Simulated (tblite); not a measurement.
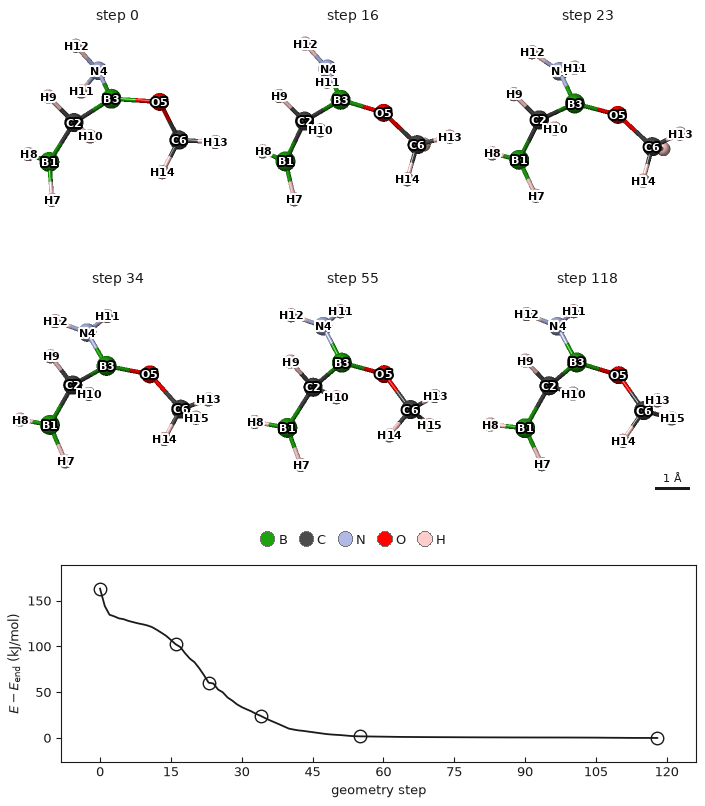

Frames of a relaxation of C2H9B2NO, marked on the history of the run. Style: ball-and-stick. Shown at a tilt.

Level of theory: tblite 0.8.0, GFN2-xTB geometry optimisation, gas phase. 

**What happens along the run?**

After 118 geometry steps the energy has fallen by 163.2 kJ/mol. H11 moves most after the best rigid fit: 1.44 Å. By element the largest moves are H 1.44 Å, O 1.26 Å, N 0.41 Å, B 0.40 Å, C 0.28 Å. Near-neighbour distances that change, for instance: B3–O5 1.484 → 1.359 Å, B3–N4 1.515 → 1.399 Å, N4–H12 1.052 → 1.003 Å, C2–H9 1.126 → 1.088 Å. Bond angles that change, for instance: B3–N4–H12 107.1° → 124.1°, B3–O5–C6 108.4° → 124.0°, B3–N4–H11 108.6° → 121.8°. Among other motions, groups turn about O5–C6 by about 105°, B3–O5 by about 90°, C2–B3 by about 30°. From step 0 to 16: O5 moves most (0.63 Å), energy −60.7 kJ/mol. From step 16 to 23: H11 moves most (0.55 Å), energy −42.1 kJ/mol. From step 23 to 34: H11 moves most (0.49 Å), energy −36.2 kJ/mol. From step 34 to 55: H10 moves most (0.48 Å), energy −22.4 kJ/mol. From step 55 to 118: H13 moves most (0.46 Å), energy −1.77 kJ/mol.

```tsv
step	E − E(0), kJ/mol
0	0.00
1	-18.91
2	-28.50
3	-30.29
4	-32.51
5	-33.40
6	-35.27
7	-36.59
8	-37.91
9	-38.95
10	-40.21
16	-60.71
21	-86.97
27	-118.96
33	-136.81
38	-148.46
44	-156.20
50	-159.79
55	-161.44
61	-161.89
67	-162.22
73	-162.38
78	-162.51
84	-162.61
90	-162.69
95	-162.72
101	-162.79
107	-162.96
112	-163.15
118	-163.21
```

Time and hardware: the GFN2-xTB geometry optimisation behind this (15 atoms in its input) took 0.58 s on one thread of Arm Neoverse V1, with a peak memory of 0.18 GiB. The host was shared with other jobs.
